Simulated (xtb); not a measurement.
C$_{2}$H$_{9}$FGaN: energy and gradient calculation

System: C$_{2}$H$_{9}$FGaN, SMILES C[CH2][GaH-]([NH3+])[F].
Method: GFN2-xTB (xtb 6.7.1).

A bond length was changed on purpose from its optimised value.

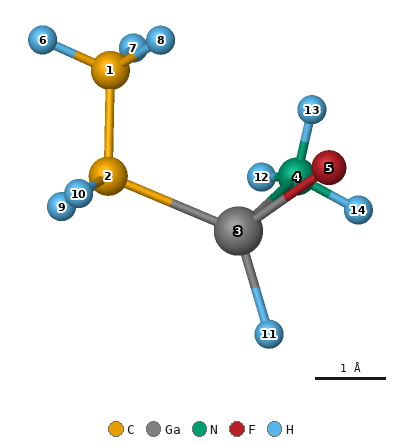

The structure as given in the input (ball-and-stick view, seen at a tilt; atoms are numbered from 1 in the order of the input). Sticks mark near contacts.

## Results in brief

| quantity | value |
| --- | --- |
| outcome | converged |
| electrons treated | 32 |
| total energy | −17.767566 hartree |
| dispersion energy | −0.007188 hartree |
| basis functions | 35 |
| largest force | 3.077 eV/Å |
| HOMO | −10.22 eV |
| LUMO | −4.28 eV |
| dipole moment | 5.47 D |
| hardware | 1 thread of Intel Xeon (Sapphire Rapids), 64 GiB of memory available, shared host |
| peak memory | 0.069 GiB |

## Input file (coord)
```
$coord angs
    -0.6380530     0.8863250     1.5270560  C
    -0.1627530    -0.5690350     1.4773360  C
     1.1134070    -0.8677950    -0.0877840  Ga
     0.0667170    -0.1036850    -1.8987440  N
     2.2883270     0.4266550    -0.3949440  F
    -1.2213430     1.0819450     2.4272960  H
    -1.3559300     1.1567800     0.5335600  H
     0.2171670     1.5633750     1.5216560  H
    -1.0241330    -1.2405150     1.4099860  H
     0.3386670    -0.8122850     2.4204960  H
     1.6828370    -2.1955850    -0.6601540  H
    -0.8948330    -0.3344150    -2.1286140  H
     0.1460270     0.9042750    -1.7758240  H
     0.6614470    -0.3547350    -2.6863340  H
$end
```

Run as:
```bash
xtb --grad -- coord > xtb.out 2> xtb.err
```

## Output
```
* xtb version 6.7.1
   ID    Z sym.   atoms
    1    6 C      1, 2
    2   31 Ga     3
    3    7 N      4
    4    9 F      5
    5    1 H      6-14

           -------------------------------------------------
          |                Calculation Setup                |
           -------------------------------------------------

          program call               : xtb --grad -- coord
          coordinate file            : coord
          omp threads                :                     1

           -------------------------------------------------
          |                 G F N 2 - x T B                 |
           -------------------------------------------------

      * Hamiltonian:
        H0-scaling (s, p, d)           1.850000    2.230000    2.230000
        zeta-weighting                 0.500000
      * Dispersion:
        s8                             2.700000
        a1                             0.520000
        a2                             5.000000
        s9                             5.000000
      * Repulsion:
        kExp                           1.500000    1.000000
        rExp                           1.000000
      * Coulomb:
        alpha                          2.000000
        third order                    shell-resolved
        anisotropic                    true
        a3                             3.000000
        a5                             4.000000
        cn-shift                       1.200000
        cn-exp                         4.000000
        max-rad                        5.000000

          ...................................................
          :                      SETUP                      :
          :.................................................:
          :  # basis functions                  35          :
          :  # atomic orbitals                  34          :
          :  # shells                           20          :
          :  # electrons                        32          :
          :  max. iterations                   250          :
          :  Hamiltonian                  GFN2-xTB          :
          :  restarted?                      false          :
          :  GBSA solvation                  false          :
          :  PC potential                    false          :
          :  electronic temp.          300.0000000     K    :
          :  accuracy                    1.0000000          :
          :  -> integral cutoff          0.2500000E+02      :
          :  -> integral neglect         0.1000000E-07      :
          :  -> SCF convergence          0.1000000E-05 Eh   :
          :  -> wf. convergence          0.1000000E-03 e    :
          :  Broyden damping             0.4000000          :
          :  net charge                          0          :
          :  unpaired electrons                  0          :
          ...................................................

 iter      E             dE          RMSdq      gap      omega  full diag
   1    -17.8123033 -0.178123E+02  0.558E+00    5.96       0.0  T
   2    -17.9133985 -0.101095E+00  0.546E+00    6.16       1.0  T
   3    -17.9156372 -0.223867E-02  0.446E+00    6.07       1.0  T
   4    -17.9163000 -0.662781E-03  0.505E-01    5.94       1.0  T
   5    -17.9167593 -0.459335E-03  0.390E-01    5.91       1.0  T
   6    -17.9168588 -0.995039E-04  0.145E-01    5.93       1.0  T
   7    -17.9168664 -0.760198E-05  0.492E-02    5.93       1.0  T
   8    -17.9168689 -0.249547E-05  0.120E-02    5.94       2.2  T
   9    -17.9168690 -0.683921E-07  0.366E-03    5.94       7.3  T
  10    -17.9168690 -0.585629E-08  0.435E-04    5.94      61.4  T
  11    -17.9168690  0.104095E-10  0.344E-04    5.94      77.8  T

   *** convergence criteria satisfied after 11 iterations ***

         #    Occupation            Energy/Eh            Energy/eV
      -------------------------------------------------------------
         1        2.0000           -0.7467208             -20.3193
       ...           ...                  ...                  ...
        10        2.0000           -0.4637577             -12.6195
        11        2.0000           -0.4507198             -12.2647
        12        2.0000           -0.4402662             -11.9803
        13        2.0000           -0.4383392             -11.9278
        14        2.0000           -0.4299461             -11.6994
        15        2.0000           -0.4259165             -11.5898
        16        2.0000           -0.3755216             -10.2185 (HOMO)
        17                         -0.1573944              -4.2829 (LUMO)
        18                         -0.0898118              -2.4439
        19                         -0.0448021              -1.2191
        20                         -0.0267926              -0.7291
        21                          0.0109113               0.2969
       ...                                ...                  ...
        34                          1.3592740              36.9877
      -------------------------------------------------------------
                  HL-Gap            0.2181272 Eh            5.9355 eV
             Fermi-level           -0.2664580 Eh           -7.2507 eV

 SCC (total)                   0 d,  0 h,  0 min,  0.006 sec
 SCC setup                      ...        0 min,  0.000 sec (  1.131%)
 Dispersion                     ...        0 min,  0.000 sec (  0.849%)
 classical contributions        ...        0 min,  0.000 sec (  0.304%)
 integral evaluation            ...        0 min,  0.001 sec ( 15.286%)
 iterations                     ...        0 min,  0.003 sec ( 49.291%)
 molecular gradient             ...        0 min,  0.002 sec ( 31.689%)
 printout                       ...        0 min,  0.000 sec (  1.336%)

         :::::::::::::::::::::::::::::::::::::::::::::::::::::
         ::                     SUMMARY                     ::
         :::::::::::::::::::::::::::::::::::::::::::::::::::::
         :: total energy             -17.767565845904 Eh    ::
         :: gradient norm              0.076796578888 Eh/a0 ::
         :: HOMO-LUMO gap              5.935543803215 eV    ::
         ::.................................................::
         :: SCC energy               -17.916846661480 Eh    ::
         :: -> isotropic ES            0.050623955646 Eh    ::
         :: -> anisotropic ES          0.006640456534 Eh    ::
         :: -> anisotropic XC          0.007634452423 Eh    ::
         :: -> dispersion             -0.007188208655 Eh    ::
         :: repulsion energy           0.149280815576 Eh    ::
         :: add. restraining           0.000000000000 Eh    ::
         :: total charge              -0.000000000000 e     ::
         :::::::::::::::::::::::::::::::::::::::::::::::::::::

           -------------------------------------------------
          |                Property Printout                |
           -------------------------------------------------

    * Orbital Energies and Occupations

         #    Occupation            Energy/Eh            Energy/eV
      -------------------------------------------------------------
         1        2.0000           -0.7467208             -20.3193
       ...           ...                  ...                  ...
         4        2.0000           -0.5731185             -15.5953
         5        2.0000           -0.5683546             -15.4657
         6        2.0000           -0.5570138             -15.1571
         7        2.0000           -0.5354479             -14.5703
         8        2.0000           -0.4885607             -13.2944
         9        2.0000           -0.4792361             -13.0407
        10        2.0000           -0.4637577             -12.6195
        11        2.0000           -0.4507198             -12.2647
        12        2.0000           -0.4402662             -11.9803
        13        2.0000           -0.4383392             -11.9278
        14        2.0000           -0.4299461             -11.6994
        15        2.0000           -0.4259165             -11.5898
        16        2.0000           -0.3755216             -10.2185 (HOMO)
        17                         -0.1573944              -4.2829 (LUMO)
        18                         -0.0898118              -2.4439
        19                         -0.0448021              -1.2191
        20                         -0.0267926              -0.7291
        21                          0.0109113               0.2969
        22                          0.0400154               1.0889
        23                          0.0975450               2.6543
        24                          0.1229969               3.3469
        25                          0.1542106               4.1963
        26                          0.1754130               4.7732
        27                          0.1901886               5.1753
       ...                                ...                  ...
        34                          1.3592740              36.9877
      -------------------------------------------------------------
                  HL-Gap            0.2181272 Eh            5.9355 eV
             Fermi-level           -0.2664580 Eh           -7.2507 eV

     #   Z          covCN         q      C6AA      α(0)
     1   6 C        3.680    -0.070    22.070     6.728
     2   6 C        3.674    -0.095    22.562     6.806
     3  31 Ga       3.137     0.030   218.020    33.113
     4   7 N        3.247    -0.294    27.558     7.797
     5   9 F        0.692    -0.323    12.602     4.191
     6   1 H        0.924     0.034     2.537     2.491
     7   1 H        0.836    -0.002     3.126     2.772
     8   1 H        0.924     0.062     2.180     2.309
     9   1 H        0.924     0.037     2.495     2.470
    10   1 H        0.924     0.043     2.411     2.428
    11   1 H        0.905    -0.055     4.211     3.211
    12   1 H        0.860     0.196     1.128     1.664
    13   1 H        0.860     0.224     0.990     1.559
    14   1 H        0.860     0.214     1.036     1.595

 Mol. C6AA /au·bohr⁶  :       2054.225198
 Mol. C8AA /au·bohr⁸  :      82262.392227
 Mol. α(0) /au        :         79.133705

Wiberg/Mayer (AO) data.
largest (>0.10) Wiberg bond orders for each atom

 ---------------------------------------------------------------------------
     #   Z sym  total        # sym  WBO       # sym  WBO       # sym  WBO
 ---------------------------------------------------------------------------
     1   6 C    3.995 --     2 C    1.006     6 H    0.984     8 H    0.968
                             7 H    0.964
     2   6 C    3.975 --     1 C    1.006     9 H    0.945    10 H    0.937
                             3 Ga   0.859    11 H    0.148
     3  31 Ga   3.444 --     5 F    1.085     2 C    0.859    11 H    0.776
                             4 N    0.471
     4   7 N    3.364 --    12 H    0.946    14 H    0.933    13 H    0.928
                             3 Ga   0.471
     5   9 F    1.187 --     3 Ga   1.085
     6   1 H    0.995 --     1 C    0.984
     7   1 H    1.000 --     1 C    0.964
     8   1 H    0.996 --     1 C    0.968
     9   1 H    0.999 --     2 C    0.945
    10   1 H    0.998 --     2 C    0.937
    11   1 H    0.993 --     3 Ga   0.776     2 C    0.148
    12   1 H    0.962 --     4 N    0.946
    13   1 H    0.950 --     4 N    0.928
    14   1 H    0.954 --     4 N    0.933
 ---------------------------------------------------------------------------

Topologies differ in total number of bonds
Writing topology from bond orders to xtbtopo.mol

molecular dipole:
                 x           y           z       tot (Debye)
 q only:       -1.523       0.170      -1.114
   full:       -1.785       0.197      -1.186       5.471
molecular quadrupole (traceless):
                xx          xy          yy          xz          yz          zz
 q only:       -9.646      -0.308      -1.024       1.698      -0.144      10.670
  q+dip:      -11.063      -0.442      -2.032       2.066      -0.501      13.095
   full:      -10.842      -0.514      -2.887       3.729      -1.260      13.729

           -------------------------------------------------
          | TOTAL ENERGY              -17.767565845904 Eh   |
          | GRADIENT NORM               0.076796578888 Eh/α |
          | HOMO-LUMO GAP               5.935543803215 eV   |
           -------------------------------------------------

------------------------------------------------------------------------
------------------------------------------------------------------------
 total:
 *  cpu-time:     0 d,  0 h,  0 min,  0.014 sec
 * ratio c/w:     1.000 speedup
 SCF:
 *  cpu-time:     0 d,  0 h,  0 min,  0.006 sec
 * ratio c/w:     1.000 speedup
```

## Standard error
```
normal termination of xtb
```

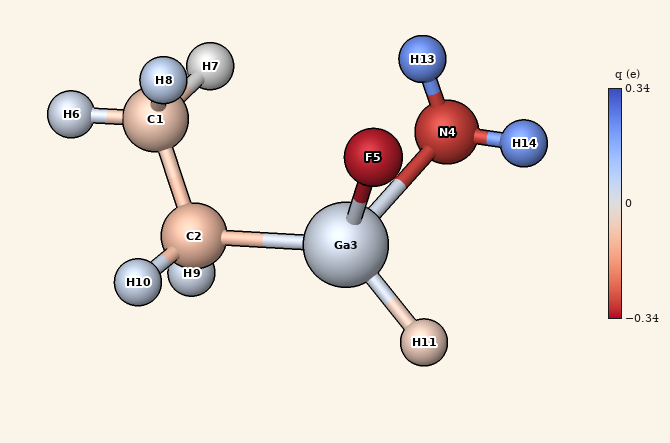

Mulliken charges, as the colour of each atom (ball-and-stick view, seen at a tilt; atoms are numbered from 1 in the order of the input). By element: C −0.09 to −0.07, Ga +0.03, N −0.29, F −0.32 and H −0.05 to +0.22 e.
